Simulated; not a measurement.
# Which band structure is which?

MoS₂ and WS₂ in single layers of one structure, both calculated with the PBE functional. They differ in one element alone, Mo and W, which stand in one column of the periodic table. Each panel has its zero at its own valence-band top.

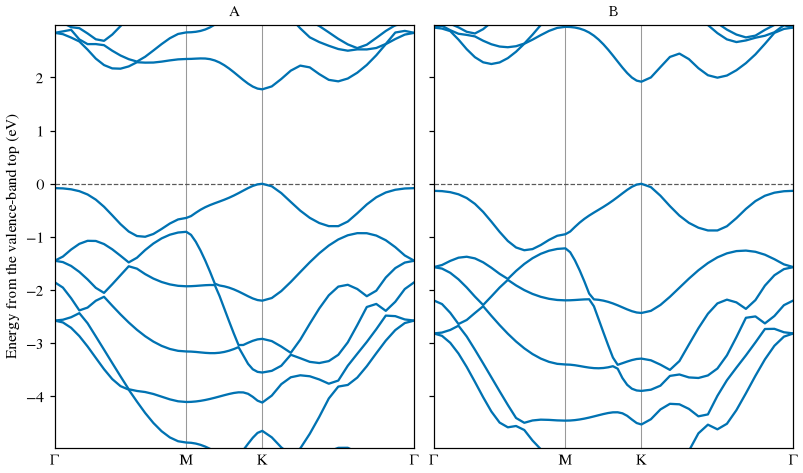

**Which panel shows which compound? The gap rises down the column in these runs.**

A is MoS₂ and B is WS₂.

| compound | a (Å) | gap on the path (eV) | kind | valence top | conduction bottom |
| --- | --- | --- | --- | --- | --- |
| MoS₂ | 3.15 | 1.78 | direct | K | K |
| WS₂ | 3.16 | 1.92 | direct | K | K |

Both gaps are direct on this path. Spin–orbit coupling is left out, which matters most for the heaviest of them.

What the underlying runs cost (SCF, bands and DOS, PBE-D3(BJ), 3 atoms, k-mesh 18×18×1, cutoff 420 eV), on shared hosts:

| formula | hardware | wall time |
| --- | --- | --- |
| MoS2 | 2 threads of Arm Neoverse N1 | 19 s |
| WS2 | 2 threads of Arm Neoverse V2 | 8.7 s |
